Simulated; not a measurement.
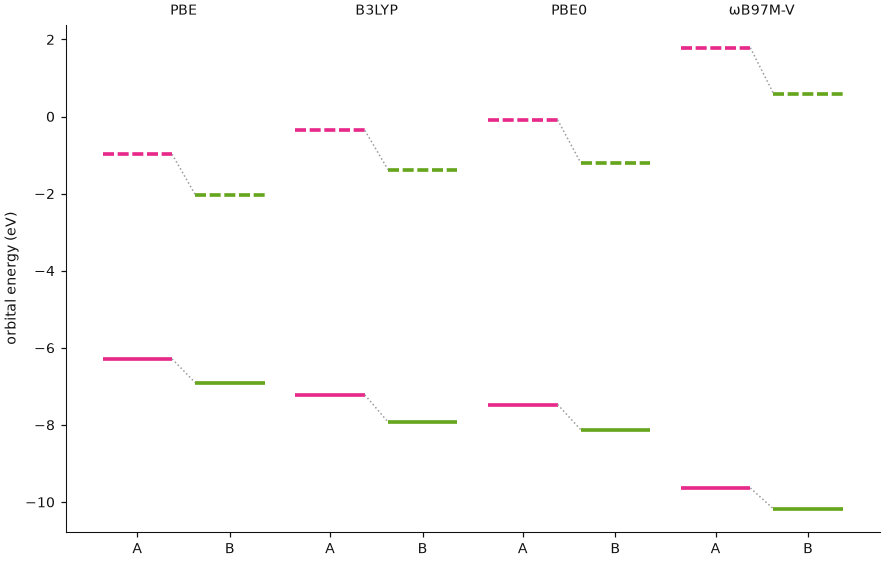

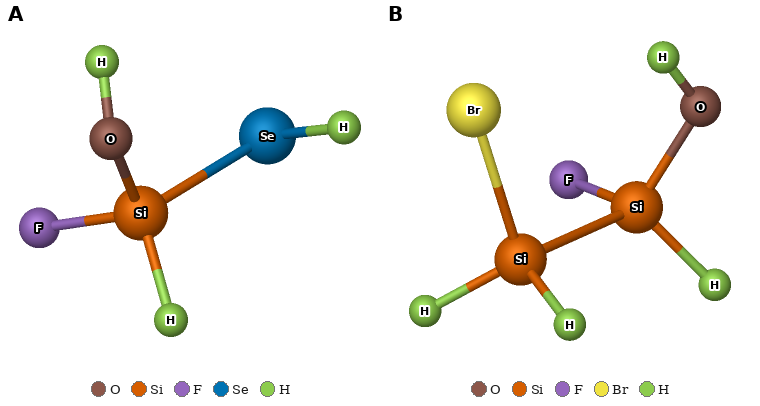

One change: A, SiH₃SeOF (SMILES O[Si@@H](F)[SeH]), becomes B, Si₂H₄OBrF (SMILES O[Si@H](F)[SiH2]Br). SeH on Si is replaced by SiH₂Br (bound through Si). HOMO (solid) and LUMO (dashed) computed in def2-TZVPP at PBE0-D4/def2-TZVP geometries, both minima by their frequencies, gas phase. Empty levels above zero depend strongly on the basis.

### What does the change do to HOMO and LUMO?

PBE: the HOMO falls by 0.62 eV, the LUMO falls by 1.05 eV, and the separation goes from 5.31 to 4.88 eV. B3LYP: the HOMO falls by 0.70 eV, the LUMO falls by 1.02 eV, and the separation goes from 6.86 to 6.55 eV. PBE0: the HOMO falls by 0.65 eV, the LUMO falls by 1.11 eV, and the separation goes from 7.38 to 6.92 eV. ωB97M-V: the HOMO falls by 0.54 eV, the LUMO falls by 1.19 eV, and the separation goes from 11.42 to 10.78 eV.

### Do the functionals agree on the effect?

They agree on the direction for both levels; the HOMO shift lies between −0.70 and −0.54 eV and the LUMO shift between −1.19 and −1.02 eV, while the separations themselves differ by up to 6.1 eV between functionals.

Known limits of this run: one conformer of each flexible molecule.
